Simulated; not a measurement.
**Run report: CH6FSn, molecular dynamics (part 4 of 4)**

CH6FSn, multiplicity 2; UHF/def2-SVP. It belongs to a series of runs on one base structure; here: dynamics from the highest image of the converged band.

Geometry of the input (Å):
```
H  -0.2186  -0.1222  -0.1490
Sn 0.8211  1.4206  0.0731
C  -0.9560  -1.5351  -0.1427
F  -0.2851  -2.2562  0.7513
H  2.4828  1.0070  0.0485
H  0.5104  2.5489  -1.1807
H  0.4483  2.1516  1.5773
H  -1.9674  -1.3080  0.1775
H  -0.8353  -1.9064  -1.1552
```

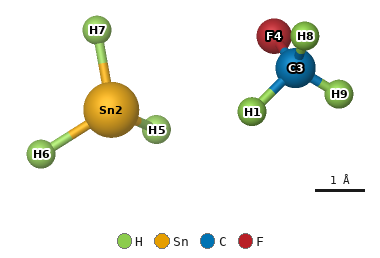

Figure 1. The geometry at step 162 of the log (ball-and-stick view, seen at a tilt; atoms are numbered from 1 in the order of the input).

Trajectory as extended XYZ, continued:
```
9
Properties=species:S:1:pos:R:3:forces:R:3 step=125 time_fs=62.5 energy=-9631.27050 temperature=1198.8
H    -1.0941   -0.8583   -0.6554   -0.8372  -4.1915   1.1471
Sn    0.8600    1.4846    0.0792    0.4705   0.0423  -0.5315
C    -1.2372   -2.0736   -0.2344    0.6052   4.6700  -0.3880
F    -0.2947   -2.1745    0.7812   -1.4704  -0.4296  -1.0528
H     2.4288    0.7976   -0.2616   -0.4025   0.1720   0.1190
H     0.7191    3.0094   -0.7182    0.0357  -0.1082   0.0241
H     0.6464    1.7326    1.7331   -0.0191  -0.0018   0.4222
H    -2.2956   -2.2228    0.0843    1.1448   0.1588   0.3545
H    -1.0356   -2.7475   -1.0504    0.4731  -0.3120  -0.0945
9
Properties=species:S:1:pos:R:3:forces:R:3 step=129 time_fs=64.5 energy=-9631.74709 temperature=1698.9
H    -1.1825   -1.1487   -0.5940    0.0750   3.4936  -1.5709
Sn    0.8622    1.4886    0.0794    0.4256   0.0040  -0.4001
C    -1.2447   -2.0875   -0.2387    0.4316  -2.5688   1.8626
F    -0.3025   -2.1690    0.7747   -0.9643  -0.3661  -0.7082
H     2.4222    0.7889   -0.2504   -0.3471   0.1455   0.0566
H     0.7441    3.0224   -0.7059    0.0220  -0.1192   0.0615
H     0.6714    1.6901    1.7490   -0.0512   0.0275   0.3045
H    -2.2541   -2.2674    0.1030   -0.0947  -0.1211   0.6526
H    -1.0484   -2.7918   -1.0238    0.5031  -0.4954  -0.2588
9
Properties=species:S:1:pos:R:3:forces:R:3 step=133 time_fs=66.5 energy=-9631.09472 temperature=1004.9
H    -1.2712   -1.2805   -0.6055    0.1187  10.2421  -4.4753
Sn    0.8645    1.4927    0.0795    0.2109   0.0189  -0.0213
C    -1.2506   -2.1120   -0.2359    1.0375  -9.7942   4.1082
F    -0.3123   -2.1641    0.7668   -0.4632   0.0081  -0.5617
H     2.4027    0.7855   -0.2372   -0.1186   0.0360  -0.0376
H     0.7700    3.0310   -0.6913    0.0046  -0.0667   0.0731
H     0.6944    1.6486    1.7761   -0.0645   0.0476   0.0033
H    -2.2152   -2.3167    0.1463   -1.0339  -0.4094   0.7951
H    -1.0426   -2.8529   -1.0052    0.3085  -0.0825   0.1162
9
Properties=species:S:1:pos:R:3:forces:R:3 step=138 time_fs=69.0 energy=-9631.54468 temperature=1498.9
H    -1.3684   -1.0529   -0.7866    0.6041  -3.4898   1.8462
Sn    0.8674    1.4978    0.0796   -0.1226   0.0495   0.4715
C    -1.2547   -2.1739   -0.2197   -0.8297   2.9062  -1.7656
F    -0.3256   -2.1580    0.7554    0.2408   0.2538  -0.2482
H     2.3737    0.7823   -0.2232    0.2516  -0.1453  -0.1603
H     0.8025    3.0388   -0.6692   -0.0086   0.0576   0.0604
H     0.7198    1.5995    1.8088   -0.0787   0.0877  -0.3504
H    -2.2141   -2.3971    0.2376   -0.1576  -0.0197  -0.0884
H    -1.0193   -2.9330   -0.9761    0.1007   0.3000   0.2348
9
Properties=species:S:1:pos:R:3:forces:R:3 step=142 time_fs=71.0 energy=-9630.73745 temperature=613.3
H    -1.4232   -0.9691   -0.8768    0.6995  -4.5414   2.4403
Sn    0.8697    1.5019    0.0799   -0.2450   0.0042   0.6543
C    -1.2604   -2.2169   -0.2112   -2.1112   3.3086  -1.5041
F    -0.3359   -2.1525    0.7457    0.6924   0.4233   0.0116
H     2.3599    0.7743   -0.2185    0.3966  -0.2204  -0.2209
H     0.8282    3.0471   -0.6489   -0.0132   0.1368   0.0471
H     0.7367    1.5638    1.8212   -0.0993   0.1266  -0.4599
H    -2.2239   -2.4639    0.3099    0.7415   0.3834  -0.9992
H    -0.9958   -2.9860   -0.9437   -0.0613   0.3788   0.0308
9
Properties=species:S:1:pos:R:3:forces:R:3 step=146 time_fs=73.0 energy=-9630.95367 temperature=851.5
H    -1.4515   -1.0565   -0.8749    0.6815  -4.3309   2.4262
Sn    0.8720    1.5059    0.0803   -0.1128  -0.1068   0.5667
C    -1.2724   -2.2493   -0.2076   -2.0872   3.1893  -1.4379
F    -0.3448   -2.1462    0.7361    1.0686   0.5603   0.3738
H     2.3604    0.7582   -0.2221    0.2841  -0.1655  -0.2242
H     0.8534    3.0604   -0.6267   -0.0134   0.1489   0.0479
H     0.7498    1.5330    1.8167   -0.1281   0.1567  -0.3725
H    -2.2089   -2.5174    0.3462    0.5097   0.3594  -1.1643
H    -0.9745   -3.0253   -0.9103   -0.2022   0.1887  -0.2157
9
Properties=species:S:1:pos:R:3:forces:R:3 step=150 time_fs=75.0 energy=-9631.86901 temperature=1845.7
H    -1.4545   -1.3030   -0.7836    0.2505  -1.3179   0.8754
Sn    0.8742    1.5100    0.0810    0.1873  -0.2314   0.2419
C    -1.2908   -2.2719   -0.2087   -0.5499   0.7591  -0.8536
F    -0.3515   -2.1388    0.7271    1.2604   0.6613   0.7056
H     2.3712    0.7361   -0.2340   -0.0023  -0.0132  -0.1802
H     0.8782    3.0792   -0.6027   -0.0115   0.0878   0.0654
H     0.7580    1.5082    1.7984   -0.1580   0.1677  -0.1132
H    -2.1773   -2.5585    0.3406   -0.6502  -0.0915  -0.4866
H    -0.9610   -3.0574   -0.8844   -0.3264  -0.0220  -0.2547
9
Properties=species:S:1:pos:R:3:forces:R:3 step=154 time_fs=77.0 energy=-9630.77950 temperature=676.1
H    -1.4554   -1.5598   -0.6840   -2.0885  11.4899  -7.0078
Sn    0.8764    1.5140    0.0817    0.4676  -0.2992  -0.1816
C    -1.3103   -2.2955   -0.2102    2.9098 -11.6314   6.2544
F    -0.3557   -2.1300    0.7196    0.9466   0.7131   0.6245
H     2.3820    0.7135   -0.2529   -0.2793   0.1453  -0.1166
H     0.9024    3.1012   -0.5761   -0.0065  -0.0085   0.0898
H     0.7602    1.4897    1.7761   -0.1771   0.1569   0.2191
H    -2.1694   -2.6029    0.3167   -1.4275  -0.4667   0.2774
H    -0.9596   -3.0899   -0.8678   -0.3450  -0.0995  -0.1591
9
Properties=species:S:1:pos:R:3:forces:R:3 step=158 time_fs=79.0 energy=-9631.93004 temperature=1904.0
H    -1.5159   -1.4877   -0.7834   -0.1670   1.1849  -0.4710
Sn    0.8788    1.5179    0.0823    0.5952  -0.2805  -0.4778
C    -1.3226   -2.3471   -0.1973    0.6299  -1.0425  -0.0646
F    -0.3581   -2.1199    0.7133    0.3469   0.4298   0.3961
H     2.3825    0.6962   -0.2762   -0.4172   0.2346  -0.0595
H     0.9265    3.1229   -0.5462    0.0001  -0.0901   0.1055
H     0.7556    1.4771    1.7618   -0.1739   0.1301   0.4420
H    -2.2118   -2.6633    0.3013   -0.7353  -0.2336   0.3577
H    -0.9705   -3.1271   -0.8581   -0.0788  -0.3328  -0.2284
9
Properties=species:S:1:pos:R:3:forces:R:3 step=162 time_fs=81.0 energy=-9631.25548 temperature=1183.2
H    -1.5903   -1.3310   -0.9264    0.8467  -3.7081   2.6685
Sn    0.8815    1.5217    0.0828    0.5114  -0.2012  -0.4662
C    -1.3324   -2.4056   -0.1823   -1.2981   3.5119  -2.3880
F    -0.3598   -2.1089    0.7077   -0.4891  -0.0546  -0.0890
H     2.3676    0.6876   -0.3018   -0.3731   0.2211  -0.0275
H     0.9505    3.1414   -0.5122    0.0057  -0.1217   0.1008
H     0.7445    1.4695    1.7636   -0.1393   0.0994   0.4022
H    -2.2793   -2.7312    0.2980    0.8160   0.4168  -0.0507
H    -0.9846   -3.1755   -0.8565    0.1200  -0.1636  -0.1501
9
Properties=species:S:1:pos:R:3:forces:R:3 step=167 time_fs=83.5 energy=-9630.78522 temperature=666.1
H    -1.6400   -1.3237   -0.9692    0.9402  -4.1533   2.8430
Sn    0.8849    1.5263    0.0833    0.1540  -0.0521  -0.0525
C    -1.3501   -2.4637   -0.1738   -1.1859   3.8438  -2.5848
F    -0.3634   -2.0954    0.7005   -1.2474  -0.6123  -0.5685
H     2.3304    0.6879   -0.3356   -0.1009   0.0652  -0.0399
H     0.9808    3.1582   -0.4646    0.0070  -0.0820   0.0622
H     0.7235    1.4653    1.7853   -0.0599   0.0627   0.0385
H    -2.3202   -2.7941    0.2923    1.3944   0.6153   0.0014
H    -0.9966   -3.2420   -0.8599    0.0984   0.3126   0.3005
9
Properties=species:S:1:pos:R:3:forces:R:3 step=171 time_fs=85.5 energy=-9631.53940 temperature=1493.0
H    -1.6398   -1.4936   -0.8827    0.7325  -3.1657   2.1024
Sn    0.8878    1.5300    0.0836   -0.2066   0.0788   0.3514
C    -1.3683   -2.4965   -0.1763    0.2127   3.6210  -2.5679
F    -0.3690   -2.0859    0.6935   -1.3932  -0.8683  -0.6458
H     2.2955    0.6914   -0.3643    0.1820  -0.1121  -0.0798
H     1.0054    3.1681   -0.4237    0.0070  -0.0116   0.0151
H     0.7038    1.4647    1.8056    0.0120   0.0297  -0.2780
H    -2.2975   -2.8199    0.2889    0.3793   0.1025   0.6304
H    -1.0018   -3.2843   -0.8516    0.0743   0.3257   0.4722
9
Properties=species:S:1:pos:R:3:forces:R:3 step=175 time_fs=87.5 energy=-9631.50686 temperature=1437.6
H    -1.6173   -1.7637   -0.7305   -1.6449   5.4038  -4.0262
Sn    0.8905    1.5337    0.0840   -0.4569   0.1679   0.5818
C    -1.3854   -2.5192   -0.1857    3.5081  -4.0051   3.2524
F    -0.3774   -2.0781    0.6851   -1.3031  -0.8496  -0.7040
H     2.2673    0.6907   -0.3960    0.3608  -0.2323  -0.0996
H     1.0303    3.1775   -0.3822    0.0130   0.0518  -0.0305
H     0.6846    1.4652    1.8156    0.0719  -0.0119  -0.4425
H    -2.2608   -2.8422    0.3096   -0.6848  -0.5075   1.1758
H    -1.0039   -3.3152   -0.8264    0.1359  -0.0171   0.2928
9
Properties=species:S:1:pos:R:3:forces:R:3 step=179 time_fs=89.5 energy=-9631.38607 temperature=1309.3
H    -1.6590   -1.8352   -0.7281   -2.2886   6.4721  -4.9876
Sn    0.8932    1.5375    0.0846   -0.4670   0.1799   0.5110
C    -1.3916   -2.5544   -0.1847    3.4338  -4.7542   5.3013
F    -0.3885   -2.0720    0.6754   -1.1904  -0.7687  -0.8695
H     2.2523    0.6815   -0.4313    0.3217  -0.2127  -0.0496
H     1.0557    3.1888   -0.3418    0.0257   0.0688  -0.0628
H     0.6681    1.4652    1.8094    0.1060  -0.0640  -0.3897
H    -2.2451   -2.8815    0.3717   -0.2756  -0.4002   0.6745
H    -1.0004   -3.3472   -0.7907    0.3344  -0.5211  -0.1275
9
Properties=species:S:1:pos:R:3:forces:R:3 step=183 time_fs=91.5 energy=-9631.64194 temperature=1604.7
H    -1.7764   -1.6833   -0.8967    1.1082  -2.8290   2.0327
Sn    0.8957    1.5414    0.0854   -0.2636   0.1400   0.1529
C    -1.3878   -2.6030   -0.1682   -0.9965   4.0002  -0.3534
F    -0.4019   -2.0675    0.6638   -1.0344  -0.7847  -0.9671
H     2.2490    0.6646   -0.4682    0.1046  -0.0686   0.0697
H     1.0820    3.2025   -0.3038    0.0391   0.0252  -0.0792
H     0.6556    1.4628    1.7889    0.1064  -0.1233  -0.1361
H    -2.2385   -2.9347    0.4577    0.6073   0.1192  -0.4201
H    -0.9846   -3.3974   -0.7592    0.3289  -0.4791  -0.2994
9
Properties=species:S:1:pos:R:3:forces:R:3 step=188 time_fs=94.0 energy=-9630.73585 temperature=611.5
H    -1.8717   -1.6222   -1.0147    1.6433  -3.9605   3.0806
Sn    0.8987    1.5462    0.0864    0.0582   0.1072  -0.4321
C    -1.3866   -2.6484   -0.1480   -1.2904   3.5704  -1.3354
F    -0.4216   -2.0641    0.6467   -0.6938  -0.5992  -0.9084
H     2.2493    0.6407   -0.5101   -0.1883   0.1387   0.2297
H     1.1171    3.2205   -0.2606    0.0463  -0.0783  -0.0835
H     0.6454    1.4528    1.7578    0.0705  -0.1932   0.2910
H    -2.1996   -2.9945    0.5414    0.6215   0.3783  -1.0634
H    -0.9513   -3.4784   -0.7316   -0.2674   0.6366   0.2216
9
Properties=species:S:1:pos:R:3:forces:R:3 step=192 time_fs=96.0 energy=-9631.14063 temperature=1057.0
H    -1.8788   -1.7403   -0.9796    1.5788  -3.5510   2.9672
Sn    0.9011    1.5501    0.0871    0.1932   0.1257  -0.6885
C    -1.3901   -2.6715   -0.1367   -0.6651   2.7697  -2.2684
F    -0.4390   -2.0627    0.6309   -0.1028  -0.1887  -0.5326
H     2.2426    0.6267   -0.5342   -0.2956   0.2204   0.2948
H     1.1471    3.2319   -0.2296    0.0417  -0.1483  -0.0800
H     0.6404    1.4368    1.7438    0.0467  -0.2257   0.4783
H    -2.1436   -3.0280    0.5666   -0.3161   0.0483  -0.5432
H    -0.9335   -3.5210   -0.7026   -0.4808   0.9495   0.3723
9
Properties=species:S:1:pos:R:3:forces:R:3 step=196 time_fs=98.0 energy=-9631.94205 temperature=1920.5
H    -1.8293   -1.9864   -0.8378   -0.1734   0.0360  -0.0467
Sn    0.9036    1.5541    0.0876    0.1367   0.1689  -0.5710
C    -1.3957   -2.6861   -0.1320    0.8863  -0.3549  -0.1736
F    -0.4565   -2.0617    0.6141    0.5759   0.4328  -0.0456
H     2.2251    0.6208   -0.5474   -0.2427   0.1855   0.2735
H     1.1787    3.2377   -0.2016    0.0332  -0.1682  -0.0723
H     0.6373    1.4123    1.7472    0.0575  -0.2171   0.3753
H    -2.0994   -3.0600    0.5720   -1.1114  -0.3958   0.2230
H    -0.9323   -3.5303   -0.6609   -0.1621   0.3127   0.0373
9
Properties=species:S:1:pos:R:3:forces:R:3 step=200 time_fs=100.0 energy=-9630.81099 temperature=713.9
H    -1.8084   -2.2030   -0.7308   -6.0284   8.2025  -8.9543
Sn    0.9061    1.5581    0.0879   -0.0920   0.2206  -0.1613
C    -1.3968   -2.7043   -0.1247    5.4897  -8.1478   9.0527
F    -0.4730   -2.0598    0.5971    0.8397   1.0387   0.1495
H     2.1987    0.6216   -0.5503   -0.0480   0.0401   0.1699
H     1.2116    3.2373   -0.1764    0.0279  -0.1270  -0.0609
H     0.6365    1.3796    1.7643    0.0964  -0.1639   0.0584
H    -2.0939   -3.1053    0.5830   -0.7681  -0.3065   0.2128
H    -0.9364   -3.5290   -0.6184    0.4828  -0.7568  -0.4669
```

Summary:

- outcome: finished
- mean temperature over the second half: 1199 K
- trajectory: 200 steps, 100 fs
- ensemble: nve
- temperature in the input: 100.0 K
- time step: 0.5 fs
- potential energy (last step): −9630.8110 eV
- mean-field energy (last step): −9630.8110 eV
- ⟨S²⟩ (last step): 0.753
- largest force (length of the vector) (last step): 13.557 eV/Å
- wall time: 3.7 min (CPU time 6.6 min)
- peak memory: 0.23 GiB

Notes:

So short a trajectory is not equilibrated.

Hardware used: 2 threads of Intel Xeon at 2.6 GHz (Ice Lake). The host was shared with other jobs. The program was a development build.
